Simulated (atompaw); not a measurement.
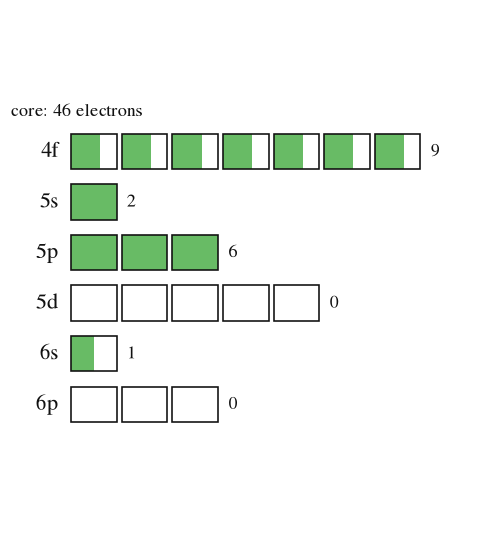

**Figure 1.** The valence shells of the reference configuration: a box for each of the 2l + 1 orbitals, shaded by the share of the shell that is filled, with the electron count at the right.

## Pseudopotential generation for Tb

System: terbium (Tb, Z = 65), core [Kr] 4d10, reference valence 4f9 5s2 5p6 5d0 6s1 6p0 (an ion of charge +1), valence charge 19.
Method: PAW (atompaw) potential, LDA (PW92), scalar-relativistic, made with atompaw 4.2.0.5.

### The input
```
Tb 65
LDA-PW scalarrelativistic loggrid 2001 logderivrange -6 5 276
6 6 5 4 0 0
6 0 1
6 1 0
5 2 0
4 3 9
0 0 0
c
c
c
c
v
v
c
c
c
v
v
c
c
v
v
3
2.55 1.95 2.10 1.72
n
n
y
1.85
n
y
2.1
n
custom rrkj gramschmidtortho sinc
bessel
2.10
2.55
2.55
2.55
2.55
2.40
0.95
0.95
```

The lines that ask for output files, and the closing END, are left off the end of the input.

Hardware: 1 CPU thread, shared host.

Run as:
```bash
atompaw < Tb.input > Tb.log
```

### Output
```
 Completed calculations for Tb (AE)

 Exchange-correlation type: LDA, Perdew-Wang correlation

 Radial integration grid is logarithmic
 r0 =   1.0423744E-04 h =   6.7754336E-03   n =      2001 rmax =   8.0000000E+01

 Scalar relativistic calculation

 AEatom converged in  41 iterations
   nz     =  65.00
   delta  =       7.679633502136E-15

 All Electron Orbital energies:
  n  l      occupancy      energy
  1  0      2.0000000E+00 -3.8087227E+03
  2  0      2.0000000E+00 -6.3183835E+02
  3  0      2.0000000E+00 -1.4046293E+02
  4  0      2.0000000E+00 -2.8156067E+01
  5  0      2.0000000E+00 -3.9782132E+00
  6  0      1.0000000E+00 -6.6182510E-01
  2  1      6.0000000E+00 -5.6172723E+02
  3  1      6.0000000E+00 -1.1884278E+02
  4  1      6.0000000E+00 -2.1034519E+01
  5  1      6.0000000E+00 -2.3097235E+00
  6  1      0.0000000E+00 -4.0709695E-01
  3  2      1.0000000E+01 -9.0616499E+01
  4  2      1.0000000E+01 -1.1260128E+01
  5  2      0.0000000E+00 -5.3031547E-01
  4  3      9.0000000E+00 -7.1089297E-01

 Total energy
   Total                    :   -23401.96447678744516

 ---
 Completed calculations for Tb (SC)

 Exchange-correlation type: LDA, Perdew-Wang correlation

 Radial integration grid is logarithmic
 r0 =   1.0423744E-04 h =   6.7754336E-03   n =      2001 rmax =   8.0000000E+01

 Scalar relativistic calculation

 SCatom converged in   3 iterations
   nz     =  65.00
   delta  =       9.373982660924E-17

 Valence Electron Orbital energies:
  n  l      occupancy      energy
   5  0      2.0000000E+00 -3.9782132E+00
   6  0      1.0000000E+00 -6.6182510E-01
   5  1      6.0000000E+00 -2.3097235E+00
   6  1      0.0000000E+00 -4.0709695E-01
   5  2      0.0000000E+00 -5.3031548E-01
   4  3      9.0000000E+00 -7.1089297E-01

 Total energy
   Total                    :   -23401.96447676450043
   Valence                  :     -712.59734784447244

 PAW parameters:
       lmax =            3
         rc =    2.5601528733195131
        irc =         1493
   rc_shape =    1.9523562093398583
    rc_vloc =    2.1034325529838376
    rc_core =    1.7281858667339514
   Vloc: truncated form - Vps(r)=A.sin(qr)/r for r<rc
   Projector type: RRKJ pseudization + Gram-Schmidt ortho.
   Sinc^2 compensation charge shape zeroed at   1.9524E+00

 Number of basis functions     8
 No.   n  nodes  l      Energy         Cp coeff         Occ
  1    5    4    0   -0.3978213E+01  0.1000000E+01  0.2000000E+01
  2    6    5    0   -0.6618251E+00 -0.1263498E+01  0.1000000E+01
  3    5    3    1   -0.2309724E+01  0.1000000E+01  0.6000000E+01
  4    6    4    1   -0.4070970E+00  0.8237046E+00  0.0000000E+00
  5    5    2    2   -0.5303155E+00  0.1000000E+01  0.0000000E+00
  6  999    3    2    0.1850000E+01  0.5022300E+00  0.0000000E+00
  7    4    0    3   -0.7108930E+00  0.1000000E+01  0.9000000E+01
  8  999    1    3    0.2100000E+01  0.1857529E+00  0.0000000E+00

 Eigenvalues of overlap operator (in the basis of projectors):
    1        1.09021208E-01
    2        2.91812438E-01
    3        5.01197823E-01
    4        9.89017637E-01
    5        3.41636721E+00
    6        8.31319084E+00
    7        9.48677245E+00
    8        1.10671837E+01

 Orbital leakage outside PAW augmentation regions
   orb  is_core?  %out_of_sphere
   1 0    T           0.00
   2 0    T           0.00
   3 0    T           0.00
   4 0    T           0.00
   5 0    F           1.30
   6 0    F          84.53
   2 1    T          -0.00
   3 1    T           0.00
   4 1    T           0.00
   5 1    F           5.71
   6 1    F          94.28
   3 2    T           0.00
   4 2    T           0.00
   5 2    F          49.74
   4 3    F           1.82

 Summary of PAW energies
   Total valence energy     :   -712.59667376405946
   Smooth energy            :    195.34585498404783
   One center               :   -907.94252874810729
   Smooth kinetic           :    159.19783814218934
   Vloc energy              :     43.59196917618375
   Smooth exch-corr         :    -21.90430765337930
   One-center xc            :   -474.05718377954315
```

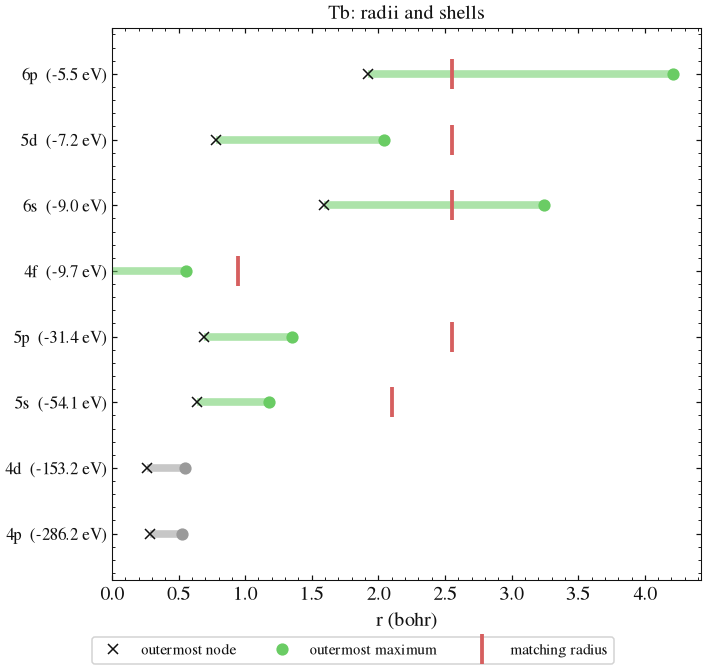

**Figure 2.** Outer shells of the all-electron reference atom: each bar runs from the outermost node (or the nucleus) to the outermost maximum of u(r); the tick is the radius chosen for the pseudo-wave. Shells without a tick have no pseudo-wave of their own. Levels, nodes and maxima are from ld1.x, scalar-relativistic.

- Radii against the shells: 5s: 2.10 bohr, outside the maximum; 5p: 2.55 bohr, outside the maximum; 4f: 0.95 bohr, outside the maximum; 6s: 2.55 bohr, between node and maximum; 5d: 2.55 bohr, outside the maximum; 6p: 2.55 bohr, between node and maximum.

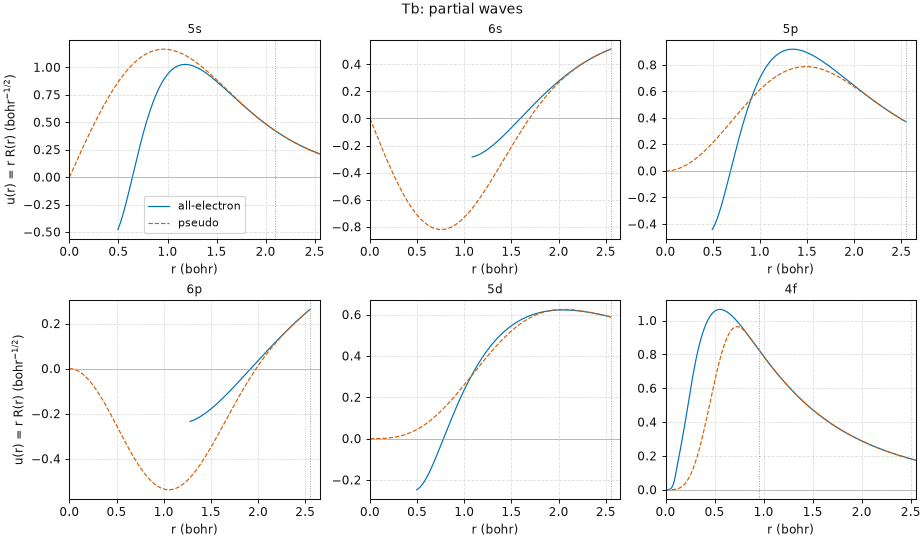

**Figure 3.** Pseudo-waves (dashed) against the all-electron radial functions (solid). Dotted lines mark the matching radii. The innermost oscillations of some all-electron curves aren't drawn. Pseudo-waves: 5s has no node; 6s has a node at about 1.7 bohr; 5p has no node; 6p has a node at about 2.0 bohr; 5d has no node; 4f has no node. A node in 6s and 6p is allowed, since a lower shell of the same l is also in the valence.

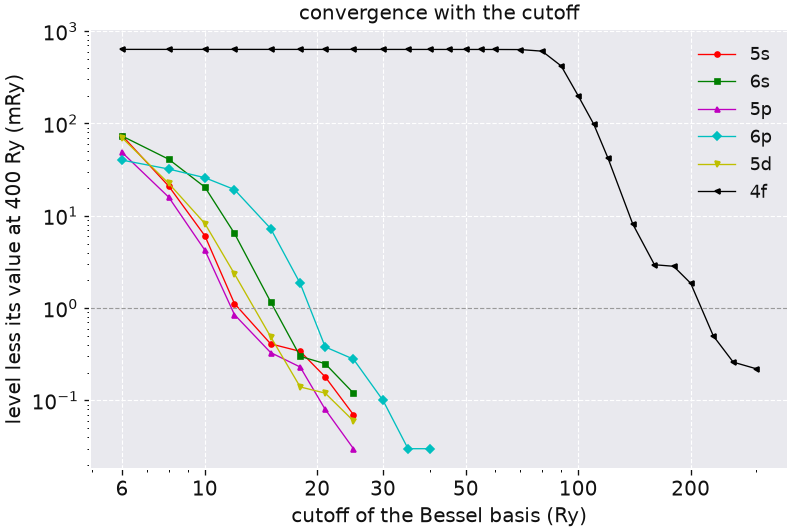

**Figure 4.** The pseudo-atom Hamiltonian at the reference potential is diagonalised in spherical Bessel functions (20 bohr box) up to the cutoff. Curves: distance of each valence level from its value at 400 Ry.

- Hardest occupied shell: 4f: its level needs 230 Ry to come within 1 mRy, against 18 Ry for 6s.
- Cutoffs from which each level stays within 1 mRy: 5s: 15 Ry; 6s: 18 Ry; 5p: 12 Ry; 6p: 21 Ry; 5d: 15 Ry; 4f: 230 Ry.
- Cutoffs for 10 and 1 mRy in the occupation-weighted sum of levels: 230 Ry and over 300 Ry, on the ladder of cutoffs that was run.

### Summary

- outcome: generated
- cutoffs needed: 230 Ry and over 300 Ry (the cutoffs, on a coarse ladder, from which the occupation-weighted sum of valence levels, in a spherical-Bessel basis at the reference potential, stays within 10 and 1 mRy of its value at 400 Ry); ghost states and empty shells don't enter this sum
- ghost test: no ghost state below the valence levels in the s, p, d, f channels (spherical-Bessel basis up to 400 Ry, 20 bohr box)
- lowest eigenvalue of the overlap operator S in a Bessel basis (separate test): 0.11 (p channel)
- overlap eigenvalues printed by atompaw (projector basis): 0.109, 0.292, 0.501, 0.989, 3.42, 8.31, 9.49, 11.1
- share of each valence orbital outside the PAW sphere: 5s 1 %, 6s 85 %, 5p 6 %, 6p 94 %, 5d 50 %, 4f 2 %
- range over which the phases arctan(r u′/u) at the test radius agree within 0.05 rad (a looser test near the poles than one of phase shifts): s: up to about 2.6 Ry; p: up to about 1.0 Ry; d: up to about 3.9 Ry; f: over the whole range computed
- valence energy, all-electron and PAW: −712.5973 and −712.5967 Ry
- wall time: 15 s
